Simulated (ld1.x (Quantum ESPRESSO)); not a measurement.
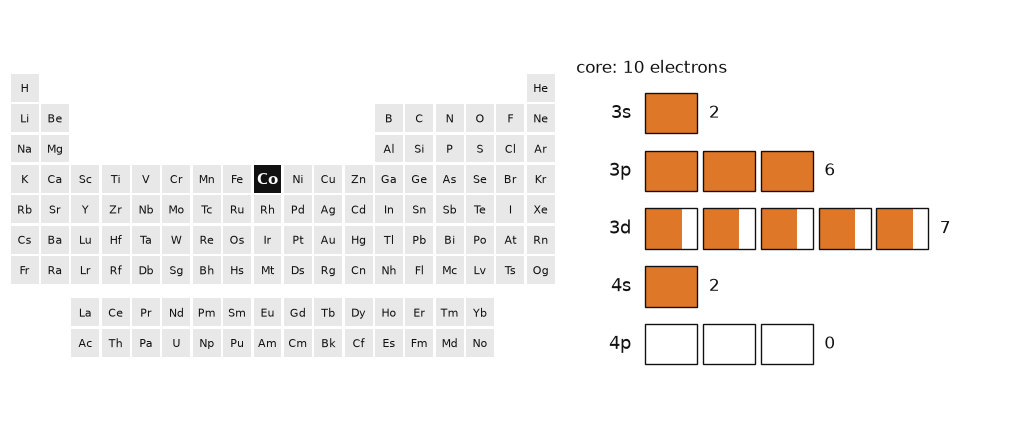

Left, the place of cobalt in the periodic table; right, the valence shells of the reference configuration: a box for each of the 2l + 1 orbitals, shaded by the share of the shell that is filled, with the electron count at the right.

**Co: pseudopotential generation (part 1 of 2)**

System: cobalt (Co, Z = 27), core [Ne], reference valence 3s2 3p6 3d7 4s2 4p0, valence charge 17.
Method: PAW potential, PBE, scalar-relativistic, made with ld1.x (Quantum ESPRESSO) 7.5.

### Input
```
 &input
   title='Co', zed=27., rel=1, dft='PBE', iswitch=3,
   config='[Ar] 3d7 4s2 4p0',
   nld=3, rlderiv=1.75, eminld=-10.0, emaxld=5.0, deld=0.04
 /
 &inputp
   pseudotype=3, lpaw=.true., tm=.true., lloc=-1, rcloc=1.20,
   nlcc=.true., new_core_ps=.true., rcore=0.75,
   which_augfun='BESSEL', rmatch_augfun=0.70,
   file_pseudopw='Co.UPF', file_wfcaegen='ae.wfc', file_wfcncgen='nc.wfc', file_beta='beta', file_chi='chi', file_wfcusgen='us.wfc'
 /
6
3S  1  0   2.00   0.00  1.20  1.60  0.0
4S  2  0   2.00   0.00  1.20  1.60  0.0
3P  2  1   6.00   0.00  1.15  1.45  0.0
4P  3  1   0.00   0.00  1.15  1.45  0.0
3D  3  2   7.00   0.00  0.90  1.00  0.0
3D  3  2   0.00   0.30  0.90  1.00  0.0
 &test
   configts(1)='3s2 3p6 3d7 4s2 4p0'
 /
```

### Input of the test run
```
 &input
   title='Co', zed=27., rel=1, dft='PBE', iswitch=2,
   config='[Ar] 3d7 4s2 4p0'
 /
 &test
   file_pseudo='Co.UPF', nconf=8,
   configts(1)='3s2 3p6 3d7 4s2 4p0',
   configts(2)='3s2 3p6 3d7 4s1 4p0',
   configts(3)='3s2 3p6 3d7 4s0 4p0',
   configts(4)='3s2 3p6 3d6 4s0 4p0',
   configts(5)='3s2 3p6 3d7 4s0 4p1',
   configts(6)='3s2 3p6 3d7.5 4s1.5 4p0',
   configts(7)='3s2 3p6 3d8 4s1 4p0',
   configts(8)='3s2 3p6 3d7 4s1.5 4p0'
 /
```

Command:
```bash
ld1.x < Co.in > Co.out
```

### Output
```
     Program LD1 v.7.5
     --------------------------- All-electron run ----------------------------

     Co
     scalar relativistic calculation

     atomic number is 27.00
     dft =PBE   lsd =0 sic =0 latt =0  beta=0.20 tr2=1.0E-14
     Exchange-correlation= PBE
                           (   1   4   3   4   0   0   0)
     mesh =1193 r(mesh) =  99.89935 a.u. xmin = -7.00 dx = 0.01250
     1 Ry =  13.60569312 eV, c = 137.03599908

     n l     nl                  e(Ry)          e(Ha)          e(eV)
     1 0     1S 1( 2.00)      -558.0826      -279.0413     -7593.1006
     2 0     2S 1( 2.00)       -66.0755       -33.0378      -899.0036
     2 1     2P 1( 6.00)       -56.5897       -28.2948      -769.9416
     3 0     3S 1( 2.00)        -7.5266        -3.7633      -102.4044
     3 1     3P 1( 6.00)        -4.8242        -2.4121       -65.6364
     3 2     3D 1( 7.00)        -0.6030        -0.3015        -8.2040
     4 0     4S 1( 2.00)        -0.4020        -0.2010        -5.4697
     4 1     4P 1( 0.00)        -0.0938        -0.0469        -1.2766

     final scf error:  8.6E-15 reached in  32 iterations

     Etot =   -2786.294851 Ry,   -1393.147426 Ha,  -37909.472698 eV

     Ekin =    2822.267919 Ry,    1411.133959 Ha,   38398.911213 eV
     Encl =   -6674.713191 Ry,   -3337.356595 Ha,  -90814.099355 eV
     Eh   =    1184.776043 Ry,     592.388022 Ha,   16119.699266 eV
     Exc  =    -118.625623 Ry,     -59.312811 Ha,   -1613.983821 eV

     normalization and overlap integrals

     s(1S/1S) =  1.000000  <r> =   0.0562  <r2> =    0.0042  r(max) =   0.0366
     s(2S/2S) =  1.000000  <r> =   0.2555  <r2> =    0.0770  r(max) =   0.2131
     s(2P/2P) =  1.000000  <r> =   0.2250  <r2> =    0.0622  r(max) =   0.1723
     s(3S/3S) =  1.000000  <r> =   0.7736  <r2> =    0.6913  r(max) =   0.6648
     s(3P/3P) =  1.000000  <r> =   0.8160  <r2> =    0.7864  r(max) =   0.6816
     s(3D/3D) =  1.000000  <r> =   1.0711  <r2> =    1.5569  r(max) =   0.6648
     s(4S/4S) =  1.000000  <r> =   2.8937  <r2> =    9.7888  r(max) =   2.3202
     s(4P/4P) =  1.000000  <r> =   4.4224  <r2> =   23.7598  r(max) =   3.2517

     ------------------------ End of All-electron run ------------------------

     --------------------- Generating PAW atomic setup --------------------

      Generating local potential from pseudized AE potential:
      Matching radius rcloc =   1.2000

      Local pseudo, rcloc= 1.196 Estimated cut-off energy=    17.39 Ry

      Computing core charge for nlcc:

       r > 0.75 : true rho core
      Core charge pseudized with two Bessel functions
      Integrated core pseudo-charge :   0.51
      Wfc-us  3S rcutus= 1.615  Estimated cut-off energy=    21.87 Ry
      Wfc-us  4S rcutus= 1.615  Estimated cut-off energy=    45.12 Ry
      Wfc-us  3P rcutus= 1.461  Estimated cut-off energy=    39.96 Ry
      Wfc-us  4P rcutus= 1.461  Estimated cut-off energy=    75.51 Ry
      Wfc-us  3D rcutus= 1.004  Estimated cut-off energy=   112.77 Ry
      Wfc-us  3D rcutus= 1.004  Estimated cut-off energy=   116.47 Ry

     Required augmentation: BESSEL   radius:    0.700000
     Suggested rho cutoff for augmentation: 198.28 Ry

     Estimated PAW energy = -376.116590 Ryd

     The PAW screened D coefficients
    -0.61331     4.21559     0.00000     0.00000     0.00000     0.00000
     4.21559     3.15016     0.00000     0.00000     0.00000     0.00000
     0.00000     0.00000    -2.90597     0.22361     0.00000     0.00000
     0.00000     0.00000     0.22361    -0.14117     0.00000     0.00000
     0.00000     0.00000     0.00000     0.00000    -2.95715    -1.98494
     0.00000     0.00000     0.00000     0.00000    -1.98494    -1.32830

     The PAW descreened D coefficients (US)
     8.71426    -3.18028     0.00000     0.00000     0.00000     0.00000
    -3.18028    -4.63415     0.00000     0.00000     0.00000     0.00000
     0.00000     0.00000     8.71514    -1.64404     0.00000     0.00000
     0.00000     0.00000    -1.64404    -1.77188     0.00000     0.00000
     0.00000     0.00000     0.00000     0.00000     1.39380     1.10379
     0.00000     0.00000     0.00000     0.00000     1.10379     0.86282

     ------------------- End of pseudopotential generation -------------------

     --------------------------- All-electron run ----------------------------

     Co
     scalar relativistic calculation

     atomic number is 27.00
     dft = SLA  PW   PBX  PBC   lsd =0 sic =0 latt =0  beta=0.20 tr2=1.0E-14
     Exchange-correlation=  SLA  PW   PBX  PBC
                           (   1   4   3   4   0   0   0)
     mesh =1193 r(mesh) =  99.89935 a.u. xmin = -7.00 dx = 0.01250
     1 Ry =  13.60569312 eV, c = 137.03599908

     n l     nl                  e(Ry)          e(Ha)          e(eV)
     1 0     1S 1( 2.00)      -558.0826      -279.0413     -7593.1006
     2 0     2S 1( 2.00)       -66.0755       -33.0378      -899.0036
     2 1     2P 1( 6.00)       -56.5897       -28.2948      -769.9416
     3 0     3S 1( 2.00)        -7.5266        -3.7633      -102.4044
     3 1     3P 1( 6.00)        -4.8242        -2.4121       -65.6364
     3 2     3D 1( 7.00)        -0.6030        -0.3015        -8.2040
     4 0     4S 1( 2.00)        -0.4020        -0.2010        -5.4697
     4 1     4P 1( 0.00)        -0.0938        -0.0469        -1.2766

     final scf error:  8.6E-15 reached in  32 iterations

     Etot =   -2786.294851 Ry,   -1393.147426 Ha,  -37909.472698 eV

     Ekin =    2822.267919 Ry,    1411.133959 Ha,   38398.911213 eV
     Encl =   -6674.713191 Ry,   -3337.356595 Ha,  -90814.099355 eV
     Eh   =    1184.776043 Ry,     592.388022 Ha,   16119.699266 eV
     Exc  =    -118.625623 Ry,     -59.312811 Ha,   -1613.983821 eV

     normalization and overlap integrals

     s(1S/1S) =  1.000000  <r> =   0.0562  <r2> =    0.0042  r(max) =   0.0366
     s(2S/2S) =  1.000000  <r> =   0.2555  <r2> =    0.0770  r(max) =   0.2131
     s(2P/2P) =  1.000000  <r> =   0.2250  <r2> =    0.0622  r(max) =   0.1723
     s(3S/3S) =  1.000000  <r> =   0.7736  <r2> =    0.6913  r(max) =   0.6648
     s(3P/3P) =  1.000000  <r> =   0.8160  <r2> =    0.7864  r(max) =   0.6816
     s(3D/3D) =  1.000000  <r> =   1.0711  <r2> =    1.5569  r(max) =   0.6648
     s(4S/4S) =  1.000000  <r> =   2.8937  <r2> =    9.7888  r(max) =   2.3202
     s(4P/4P) =  1.000000  <r> =   4.4224  <r2> =   23.7598  r(max) =   3.2517

     ------------------------ End of All-electron run ------------------------

     Computing logarithmic derivative in   1.75143
     Computing logarithmic derivative in   1.75143
     Computing the partial wave expansion
     R is outside the sphere for l=    0 j= 0.00
     R is outside the sphere for l=    0 j= 0.00
     R is outside the sphere for l=    1 j= 0.00
     R is outside the sphere for l=    1 j= 0.00
     R is outside the sphere for l=    2 j= 0.00
     R is outside the sphere for l=    2 j= 0.00

     ---------------------- Testing the pseudopotential ----------------------

     Co
     scalar relativistic calculation

     atomic number is 27.00   valence charge is 17.00
     dft = SLA  PW   PBX  PBC   lsd =0 sic =0 latt =0  beta=0.20 tr2=1.0E-14
     mesh =1193 r(mesh) =  99.89935 xmin = -7.00 dx = 0.01250

     n l     nl             e AE (Ry)        e PS (Ry)    De AE-PS (Ry)
     1 0     3S   1( 2.00)       -7.52658       -7.52653       -0.00006
     2 1     3P   1( 6.00)       -4.82419       -4.82413       -0.00006
     3 2     3D   1( 7.00)       -0.60298       -0.60295       -0.00003
     2 0     4S   1( 2.00)       -0.40202       -0.40202        0.00000
     3 1     4P   1( 0.00)       -0.09383       -0.09383       -0.00001

     eps = 1.7E-15  iter =  8

     Etot =   -2786.294851 Ry,   -1393.147426 Ha,  -37909.472698 eV
     Etotps =  -376.116530 Ry,    -188.058265 Ha,   -5117.326092 eV

     Ekin =     327.567256 Ry,     163.783628 Ha,    4456.779559 eV
     Encl =    -836.230449 Ry,    -418.115225 Ha,  -11377.494873 eV
     Ehrt =     251.172411 Ry,     125.586206 Ha,    3417.374745 eV
     Ecxc =    -118.625748 Ry,     -59.312874 Ha,   -1613.985523 eV
     (Ecc =      -0.791325 Ry,      -0.395663 Ha,     -10.766529 eV)

     ---------------------- End of pseudopotential test ----------------------
```

### Output of the test run (extracts)
```
     ---------------------- Testing the pseudopotential ----------------------

     Co
     scalar relativistic calculation

     atomic number is 27.00   valence charge is 17.00
     dft =SLA  PW   PBX  PBC   lsd =0 sic =0 latt =0  beta=0.20 tr2=1.0E-14
     mesh =1193 r(mesh) =  99.89935 xmin = -7.00 dx = 0.01250

     n l     nl             e AE (Ry)        e PS (Ry)    De AE-PS (Ry)
     1 0     3S   1( 2.00)       -7.52658       -7.52653       -0.00006
     2 1     3P   1( 6.00)       -4.82419       -4.82413       -0.00006
     3 2     3D   1( 7.00)       -0.60298       -0.60295       -0.00003
     2 0     4S   1( 2.00)       -0.40202       -0.40202        0.00000
     3 1     4P   1( 0.00)       -0.09383       -0.09383       -0.00001

     eps = 1.7E-15  iter =  8

     Etot =   -2786.294851 Ry,   -1393.147426 Ha,  -37909.472698 eV
     Etotps =  -376.116530 Ry,    -188.058265 Ha,   -5117.326092 eV

     Ekin =     327.567256 Ry,     163.783628 Ha,    4456.779559 eV
     Encl =    -836.230449 Ry,    -418.115225 Ha,  -11377.494873 eV
     Ehrt =     251.172411 Ry,     125.586206 Ha,    3417.374745 eV
     Ecxc =    -118.625748 Ry,     -59.312874 Ha,   -1613.985523 eV
     (Ecc =      -0.791325 Ry,      -0.395663 Ha,     -10.766529 eV)

     ---------------------- End of pseudopotential test ----------------------

     ---------------------- Testing the pseudopotential ----------------------

     Co
     scalar relativistic calculation

     atomic number is 27.00   valence charge is 17.00
     dft =SLA  PW   PBX  PBC   lsd =0 sic =0 latt =0  beta=0.20 tr2=1.0E-14
     mesh =1193 r(mesh) =  99.89935 xmin = -7.00 dx = 0.01250

     n l     nl             e AE (Ry)        e PS (Ry)    De AE-PS (Ry)
     1 0     3S   1( 2.00)       -8.17488       -8.17759        0.00271
     2 1     3P   1( 6.00)       -5.47350       -5.47616        0.00266
     3 2     3D   1( 7.00)       -1.24646       -1.24693        0.00047
     2 0     4S   1( 1.00)       -0.93803       -0.93677       -0.00126
     3 1     4P   1( 0.00)       -0.54886       -0.54820       -0.00067

     eps = 9.7E-15  iter = 23

     Etot =   -2785.631149 Ry,   -1392.815574 Ha,  -37900.442564 eV
     Etotps =  -375.453297 Ry,    -187.726649 Ha,   -5108.302348 eV
     dEtot_ae =       0.663703 Ry
     dEtot_ps =       0.663233 Ry,   Delta E=       0.000470 Ry

     Ekin =     326.961952 Ry,     163.480976 Ha,    4448.543983 eV
     Encl =    -824.709365 Ry,    -412.354682 Ha,  -11220.742535 eV
     Ehrt =     240.534801 Ry,     120.267400 Ha,    3272.642686 eV
     Ecxc =    -118.240686 Ry,     -59.120343 Ha,   -1608.746482 eV
     (Ecc =      -0.791325 Ry,      -0.395663 Ha,     -10.766529 eV)

     ---------------------- End of pseudopotential test ----------------------

     ---------------------- Testing the pseudopotential ----------------------

     Co
     scalar relativistic calculation

     atomic number is 27.00   valence charge is 17.00
     dft =SLA  PW   PBX  PBC   lsd =0 sic =0 latt =0  beta=0.20 tr2=1.0E-14
     mesh =1193 r(mesh) =  99.89935 xmin = -7.00 dx = 0.01250

     n l     nl             e AE (Ry)        e PS (Ry)    De AE-PS (Ry)
     1 0     3S   1( 2.00)       -8.92863       -8.93343        0.00480
     2 1     3P   1( 6.00)       -6.22769       -6.23254        0.00485
     3 2     3D   1( 7.00)       -1.98916       -1.98869       -0.00048
     2 0     4S   1( 0.00)       -1.53869       -1.53456       -0.00413
     3 1     4P   1( 0.00)       -1.07841       -1.07510       -0.00332

     eps = 6.0E-15  iter = 15

     Etot =   -2784.397424 Ry,   -1392.198712 Ha,  -37883.656885 eV
     Etotps =  -374.222094 Ry,    -187.111047 Ha,   -5091.550973 eV
     dEtot_ae =       1.897427 Ry
     dEtot_ps =       1.894436 Ry,   Delta E=       0.002991 Ry

     Ekin =     325.983106 Ry,     162.991553 Ha,    4435.226099 eV
     Encl =    -811.248898 Ry,    -405.624449 Ha,  -11037.603547 eV
     Ehrt =     228.881080 Ry,     114.440540 Ha,    3114.085735 eV
     Ecxc =    -117.837382 Ry,     -58.918691 Ha,   -1603.259260 eV
     (Ecc =      -0.791325 Ry,      -0.395663 Ha,     -10.766529 eV)

     ---------------------- End of pseudopotential test ----------------------

     ---------------------- Testing the pseudopotential ----------------------

     Co
     scalar relativistic calculation

     atomic number is 27.00   valence charge is 17.00
     dft =SLA  PW   PBX  PBC   lsd =0 sic =0 latt =0  beta=0.20 tr2=1.0E-14
     mesh =1193 r(mesh) =  99.89935 xmin = -7.00 dx = 0.01250

     n l     nl             e AE (Ry)        e PS (Ry)    De AE-PS (Ry)
     1 0     3S   1( 2.00)      -10.34477      -10.35071        0.00594  !
     2 1     3P   1( 6.00)       -7.62638       -7.63232        0.00594  !
     3 2     3D   1( 6.00)       -3.31966       -3.31989        0.00023
     2 0     4S   1( 0.00)       -2.38146       -2.37514       -0.00631  !
     3 1     4P   1( 0.00)       -1.82341       -1.83157        0.00815  !

     eps = 4.4E-15  iter = 14

     Etot =   -2781.761040 Ry,   -1390.880520 Ha,  -37847.787048 eV
     Etotps =  -371.585837 Ry,    -185.792919 Ha,   -5055.682872 eV
     dEtot_ae =       4.533812 Ry
     dEtot_ps =       4.530693 Ry,   Delta E=       0.003118 Ry

     Ekin =     323.653770 Ry,     161.826885 Ha,    4403.533871 eV
     Encl =    -787.265280 Ry,    -393.632640 Ha,  -10711.289809 eV
     Ehrt =     208.627362 Ry,     104.313681 Ha,    2838.519866 eV
     Ecxc =    -116.601689 Ry,     -58.300845 Ha,   -1586.446800 eV
     (Ecc =      -0.791325 Ry,      -0.395663 Ha,     -10.766529 eV)

     ---------------------- End of pseudopotential test ----------------------
```

(Continued in part 2.) Outcome of the run: generated, but the overlap operator is not positive, so unusable.

The run behind this needed 3.5 s of wall time on one thread (processor not recorded).
